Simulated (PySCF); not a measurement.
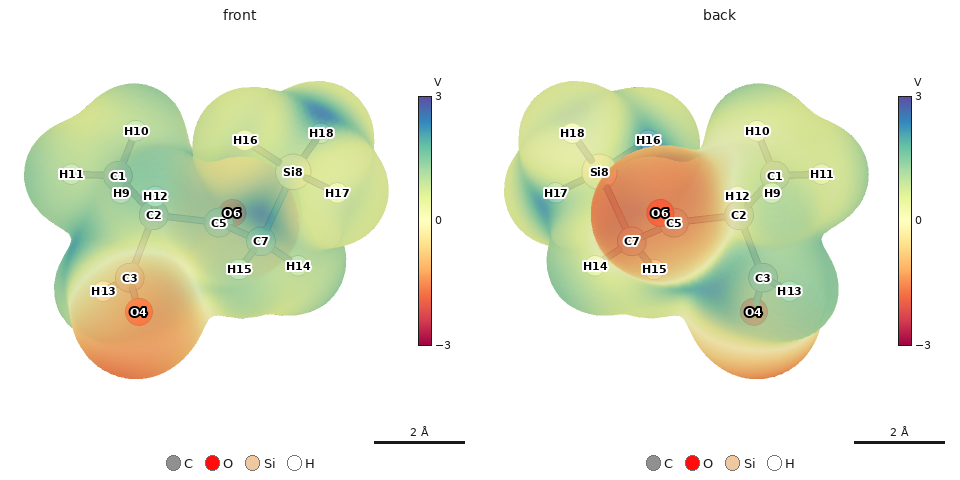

*C$_{5}$H$_{10}$O$_{2}$Si. The molecular electrostatic potential painted on the density surface at 0.004 e/bohr³, seen from the front and from behind; the colour scale runs from red (negative) to blue (positive).*

Geometry: GFN2-xTB.

Theory: CAM-B3LYP/def2-SVPD, SCF density, gas phase (PySCF).

Input

```
{"job": {"kind": "uv", "xc": "CAM-B3LYP", "basis": "def2-SVPD", "nstates": 8, "ntriplets": 3}, "charge": 0, "multiplicity": 1}
C     -1.481539     1.162150    -1.270342
C     -0.975053     0.238062    -0.172239
C     -1.938117    -0.875428     0.130481
O     -1.956086    -1.503537     1.153484
C      0.326859    -0.478732    -0.594400
O      0.639243    -0.566857    -1.754702
C      1.123243    -1.002717     0.534157
Si     2.348870     0.347537     1.132036
H     -1.585549     0.611522    -2.202150
H     -0.771782     1.969180    -1.433745
H     -2.443685     1.589729    -0.998441
H     -0.762648     0.780825     0.752904
H     -2.627864    -1.107225    -0.701235
H      1.706717    -1.859143     0.198035
H      0.476624    -1.304058     1.356442
H      1.579957     1.475490     1.665103
H      3.162289    -0.254674     2.186045
H      3.169762     0.784193     0.006910
```

Launched as:

```sh
OMP_NUM_THREADS=1 python probes_run.py task.json out
```

Q: Describe the electrostatic potential map.

A: The most negative region (about −1.7 V) lies over O6, the most positive (about +2.4 V) over Si8. O6 is a likely acceptor of a hydrogen bond.

Q: What dipole moment does the calculation give?

A: Its dipole moment is 1.85 D.

The TDDFT CAM-B3LYP/def2-SVPD run behind this (18 atoms in its input) needed 3.3 min (wall time) on one thread of Intel Xeon at 2.5 GHz, with a peak memory of 1.2 GiB. The host was shared, so the time is rough.
